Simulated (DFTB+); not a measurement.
## ZnN$_{2}$H$_{4}$: geometry relaxation (part 1 of 2)

System: ZnN$_{2}$H$_{4}$, SMILES [NH2][Zn][NH2].
Method: DFTB2, R-SCC (DFTB+ 25.1).

The geometry comes from this level: PBE0-D4/def2-TZVP.

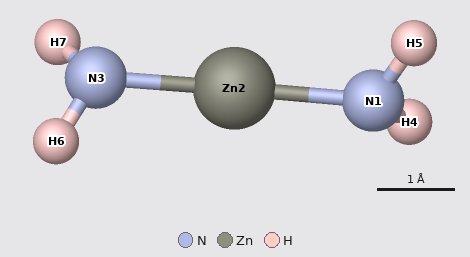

*The structure as given in the input (ball-and-stick view, seen on its broad side; atoms are numbered from 1 in the order of the input). Sticks mark near contacts.*

Bond lengths as drawn: H–N 1.01 Å and N–Zn 1.81 Å.

### The input (dftb_in.hsd)
```
Geometry = GenFormat {
  <<< "mol.gen"
}
Driver = GeometryOptimisation {
  Optimiser = LBFGS {}
  MaxSteps = 100
  Convergence {
    GradElem = 0.001
  }
  AppendGeometries = Yes
}
Hamiltonian = DFTB {
  SCC = Yes
  SlaterKosterFiles = Type2FileNames {
    Prefix = "slakos/"
    Separator = ""
    Suffix = ".spl"
    LowerCaseTypeName = Yes
  }
  MaxAngularMomentum {
    N = "p"
    Zn = "d"
    H = "s"
  }
}
Analysis {
  PrintForces = Yes
}
Options {
  WriteResultsTag = Yes
}
ParserOptions {
  ParserVersion = 14
}
```

### File mol.gen
```
7 C
N Zn H
   1  1     -1.437000     -0.173500     -1.094500
   2  2      0.028100     -0.008500     -0.042300
   3  1      1.594300      0.125900      0.857500
   4  3     -2.312300     -0.407600     -0.649200
   5  3     -1.611800      0.549600     -1.777200
   6  3      2.146900     -0.711500      0.971000
   7  3      1.591800      0.625600      1.734700
```

Run on 1 thread of Intel Xeon (Emerald Rapids), 144 GiB of memory available, shared host.

Command:
```bash
dftb+ > dftb.out
```

### What the program printed
```
|  DFTB+ development version (commit: a23bfb2)

Reading input file 'dftb_in.hsd'
Parser version: 14

--------------------------------------------------------------------------------
Reading SK-files:
./slakos/nn.spl
./slakos/nzn.spl
./slakos/nh.spl
./slakos/znzn.spl
./slakos/znh.spl
./slakos/hh.spl
Done.

Processed input in HSD format written to 'dftb_pin.hsd'

Starting initialization...
--------------------------------------------------------------------------------
OpenMP threads:              1
Chosen random seed:          1987742096
Current stacksize:           unlimited
Mode:                        Geometry optimisation relaxation
Self consistent charges:     Yes
SCC-tolerance:                 0.100000E-04
Max. scc iterations:                    100
Shell resolved Hubbard:      No
Spin polarisation:           No
Nr. of up electrons:            13.000000
Nr. of down electrons:          13.000000
Periodic boundaries:         No
Electronic solver:           Relatively robust
Mixer:                       Broyden mixer
Mixing parameter:                  0.200000
Nr. of chrg. vec. in memory:            100
Max. SCC-cycles:                        100
Max. nr. of geometry steps:             100
Electronic temperature:              0.100000E-07 H      0.272114E-06 eV
Initial charges:             Set automatically (system chrg:   0.000E+00)
Included shells:             N:  s, p
                            Zn:  s, p, d
                             H:  s
Extra options:
                             Mulliken analysis
                             Force calculation
Force type                   original

--------------------------------------------------------------------------------

***  Geometry step: 0

 iSCC Total electronic   Diff electronic      SCC error
    1   -0.10898247E+02    0.00000000E+00    0.77111706E+00
    2   -0.10909945E+02   -0.10898247E+02    0.52969900E+00
    3   -0.10920235E+02   -0.11698372E-01    0.70139466E-01
    4   -0.10920268E+02   -0.10289782E-01    0.40837980E-01
    5   -0.10920327E+02   -0.33169794E-04    0.30765302E-02
    6   -0.10920327E+02   -0.58583505E-04    0.13515072E-03
    7   -0.10920327E+02   -0.22453924E-06    0.40913299E-04
    8   -0.10920327E+02   -0.57369931E-09    0.66224309E-06

Total Energy:                      -10.6170800124 H         -288.9054 eV
Extrapolated to 0K:                -10.6170800124 H         -288.9054 eV
Total Mermin free energy:          -10.6170800124 H         -288.9054 eV
Force related energy:              -10.6170800124 H         -288.9054 eV

total energy  -1.0617080E+01 H       energy change -1.0617080E+01 H
gradient norm  4.2884609E-02 H/a0    max. gradient  2.1364831E-02 H/a0
step length    0.0000000E+00 a0      max. step      0.0000000E+00 a0

--------------------------------------------------------------------------------

***  Geometry step: 1

 iSCC Total electronic   Diff electronic      SCC error
    1   -0.10908915E+02    0.00000000E+00    0.83852403E-02
    2   -0.10908916E+02    0.11412600E-01    0.56786113E-02
    3   -0.10908917E+02   -0.13970544E-05    0.79882844E-03
    4   -0.10908917E+02   -0.11172580E-05    0.34328062E-04
    5   -0.10908917E+02   -0.14528304E-07    0.52273200E-06

Total Energy:                      -10.6182761442 H         -288.9380 eV
Extrapolated to 0K:                -10.6182761442 H         -288.9380 eV
Total Mermin free energy:          -10.6182761442 H         -288.9380 eV
Force related energy:              -10.6182761442 H         -288.9380 eV

total energy  -1.0618276E+01 H       energy change -1.1961317E-03 H
gradient norm  1.9828194E-02 H/a0    max. gradient  1.0244910E-02 H/a0
step length    4.2884609E-02 a0      max. step      2.1364831E-02 a0

--------------------------------------------------------------------------------

***  Geometry step: 2

 iSCC Total electronic   Diff electronic      SCC error
    1   -0.10906160E+02    0.00000000E+00    0.53333363E-02
    2   -0.10906160E+02    0.27575746E-02    0.34030824E-02
    3   -0.10906161E+02   -0.60516988E-06    0.17195544E-03
    4   -0.10906161E+02   -0.44837404E-06    0.16800894E-04
    5   -0.10906161E+02   -0.92679819E-09    0.64498951E-06

Total Energy:                      -10.6188307227 H         -288.9531 eV
Extrapolated to 0K:                -10.6188307227 H         -288.9531 eV
Total Mermin free energy:          -10.6188307227 H         -288.9531 eV
Force related energy:              -10.6188307227 H         -288.9531 eV

total energy  -1.0618831E+01 H       energy change -5.5457856E-04 H
gradient norm  1.9431673E-02 H/a0    max. gradient  9.5304026E-03 H/a0
step length    3.6378224E-02 a0      max. step      2.0051340E-02 a0

--------------------------------------------------------------------------------

***  Geometry step: 3

 iSCC Total electronic   Diff electronic      SCC error
    1   -0.10906657E+02    0.00000000E+00    0.12029725E-01
    2   -0.10906659E+02   -0.49588158E-03    0.78735321E-02
    3   -0.10906660E+02   -0.20866411E-05    0.81326605E-04
    4   -0.10906660E+02   -0.15414928E-05    0.41290391E-04
    5   -0.10906660E+02   -0.20433433E-09    0.10716652E-05

Total Energy:                      -10.6197482595 H         -288.9781 eV
Extrapolated to 0K:                -10.6197482595 H         -288.9781 eV
Total Mermin free energy:          -10.6197482595 H         -288.9781 eV
Force related energy:              -10.6197482595 H         -288.9781 eV

total energy  -1.0619748E+01 H       energy change -9.1753677E-04 H
gradient norm  2.7083236E-02 H/a0    max. gradient  1.3781839E-02 H/a0
step length    8.5916465E-02 a0      max. step      4.2283187E-02 a0

--------------------------------------------------------------------------------

***  Geometry step: 4

 iSCC Total electronic   Diff electronic      SCC error
    1   -0.10911726E+02    0.00000000E+00    0.11569469E-01
    2   -0.10911727E+02   -0.50657733E-02    0.77200964E-02
    3   -0.10911728E+02   -0.14589496E-05    0.31539739E-03
    4   -0.10911729E+02   -0.11222500E-05    0.26088705E-04
    5   -0.10911729E+02   -0.60719572E-08    0.59826681E-06

Total Energy:                      -10.6206187300 H         -289.0017 eV
Extrapolated to 0K:                -10.6206187300 H         -289.0017 eV
Total Mermin free energy:          -10.6206187300 H         -289.0017 eV
Force related energy:              -10.6206187300 H         -289.0017 eV

total energy  -1.0620619E+01 H       energy change -8.7047051E-04 H
gradient norm  2.7653571E-02 H/a0    max. gradient  1.4978591E-02 H/a0
step length    9.5421015E-02 a0      max. step      4.6510828E-02 a0

--------------------------------------------------------------------------------

***  Geometry step: 5

 iSCC Total electronic   Diff electronic      SCC error
    1   -0.10920467E+02    0.00000000E+00    0.11249928E-01
    2   -0.10920469E+02   -0.87389850E-02    0.76416558E-02
    3   -0.10920470E+02   -0.11885112E-05    0.62396011E-03
    4   -0.10920470E+02   -0.10106844E-05    0.16715382E-04
    5   -0.10920470E+02   -0.15281348E-07    0.83008013E-06

Total Energy:                      -10.6215662566 H         -289.0275 eV
Extrapolated to 0K:                -10.6215662566 H         -289.0275 eV
Total Mermin free energy:          -10.6215662566 H         -289.0275 eV
Force related energy:              -10.6215662566 H         -289.0275 eV

total energy  -1.0621566E+01 H       energy change -9.4752652E-04 H
gradient norm  1.9615870E-02 H/a0    max. gradient  1.1524347E-02 H/a0
step length    1.2259629E-01 a0      max. step      6.1880331E-02 a0

--------------------------------------------------------------------------------

***  Geometry step: 6

 iSCC Total electronic   Diff electronic      SCC error
    1   -0.10927016E+02    0.00000000E+00    0.47116287E-02
    2   -0.10927017E+02   -0.65467151E-02    0.33285435E-02
    3   -0.10927017E+02   -0.28873755E-06    0.24615392E-03
    4   -0.10927017E+02   -0.31951944E-06    0.33315046E-05

Total Energy:                      -10.6220946007 H         -289.0419 eV
Extrapolated to 0K:                -10.6220946007 H         -289.0419 eV
Total Mermin free energy:          -10.6220946007 H         -289.0419 eV
Force related energy:              -10.6220946007 H         -289.0419 eV

total energy  -1.0622095E+01 H       energy change -5.2834412E-04 H
gradient norm  8.7488458E-03 H/a0    max. gradient  4.0823088E-03 H/a0
step length    9.2389469E-02 a0      max. step      4.6784534E-02 a0

--------------------------------------------------------------------------------

***  Geometry step: 7

 iSCC Total electronic   Diff electronic      SCC error
    1   -0.10927804E+02    0.00000000E+00    0.45405831E-02
    2   -0.10927804E+02   -0.78715191E-03    0.30873368E-02
    3   -0.10927805E+02   -0.19484085E-06    0.28311706E-03
    4   -0.10927805E+02   -0.16802158E-06    0.23810089E-05

Total Energy:                      -10.6223875432 H         -289.0499 eV
Extrapolated to 0K:                -10.6223875432 H         -289.0499 eV
Total Mermin free energy:          -10.6223875432 H         -289.0499 eV
Force related energy:              -10.6223875432 H         -289.0499 eV

total energy  -1.0622388E+01 H       energy change -2.9294251E-04 H
gradient norm  7.6978670E-03 H/a0    max. gradient  3.1594006E-03 H/a0
step length    1.0545351E-01 a0      max. step      5.3262674E-02 a0

--------------------------------------------------------------------------------

***  Geometry step: 8

 iSCC Total electronic   Diff electronic      SCC error
    1   -0.10924986E+02    0.00000000E+00    0.17038105E-02
    2   -0.10924986E+02    0.28182338E-02    0.11524477E-02
    3   -0.10924986E+02   -0.28731666E-07    0.97208703E-04
    4   -0.10924986E+02   -0.24191698E-07    0.89839993E-06

Total Energy:                      -10.6225975479 H         -289.0556 eV
Extrapolated to 0K:                -10.6225975479 H         -289.0556 eV
Total Mermin free energy:          -10.6225975479 H         -289.0556 eV
Force related energy:              -10.6225975479 H         -289.0556 eV

total energy  -1.0622598E+01 H       energy change -2.1000469E-04 H
gradient norm  7.7620954E-03 H/a0    max. gradient  3.4045195E-03 H/a0
step length    1.2388505E-01 a0      max. step      6.2119242E-02 a0

--------------------------------------------------------------------------------

***  Geometry step: 9

 iSCC Total electronic   Diff electronic      SCC error
    1   -0.10924453E+02    0.00000000E+00    0.22968408E-02
    2   -0.10924453E+02    0.53325133E-03    0.14727101E-02
    3   -0.10924453E+02   -0.99926979E-07    0.67066118E-04
    4   -0.10924453E+02   -0.74484554E-07    0.96920385E-06

Total Energy:                      -10.6227044020 H         -289.0585 eV
Extrapolated to 0K:                -10.6227044020 H         -289.0585 eV
Total Mermin free energy:          -10.6227044020 H         -289.0585 eV
Force related energy:              -10.6227044020 H         -289.0585 eV

total energy  -1.0622704E+01 H       energy change -1.0685414E-04 H
gradient norm  6.9357754E-03 H/a0    max. gradient  3.2723577E-03 H/a0
step length    5.6516901E-02 a0      max. step      2.6583942E-02 a0

--------------------------------------------------------------------------------

***  Geometry step: 10

 iSCC Total electronic   Diff electronic      SCC error
    1   -0.10924279E+02    0.00000000E+00    0.28283753E-02
    2   -0.10924279E+02    0.17469534E-03    0.18584694E-02
    3   -0.10924279E+02   -0.10259325E-06    0.39391984E-04
    4   -0.10924279E+02   -0.75880727E-07    0.18364696E-05

Total Energy:                      -10.6228066195 H         -289.0613 eV
Extrapolated to 0K:                -10.6228066195 H         -289.0613 eV
Total Mermin free energy:          -10.6228066195 H         -289.0613 eV
Force related energy:              -10.6228066195 H         -289.0613 eV

total energy  -1.0622807E+01 H       energy change -1.0221750E-04 H
gradient norm  6.8901064E-03 H/a0    max. gradient  2.8740806E-03 H/a0
step length    4.0764242E-02 a0      max. step      1.5978638E-02 a0

--------------------------------------------------------------------------------

***  Geometry step: 11

 iSCC Total electronic   Diff electronic      SCC error
    1   -0.10924296E+02    0.00000000E+00    0.41692618E-02
    2   -0.10924296E+02   -0.17218270E-04    0.27773339E-02
    3   -0.10924296E+02   -0.18773379E-06    0.14787499E-03
    4   -0.10924296E+02   -0.14421265E-06    0.23702546E-05
```

Run time: the DFTB+ run behind this (7 atoms in its input) needed 0.1 s of wall time on one thread of Intel Xeon Platinum 8559C (Emerald Rapids). The machine was shared, so the time is rough.
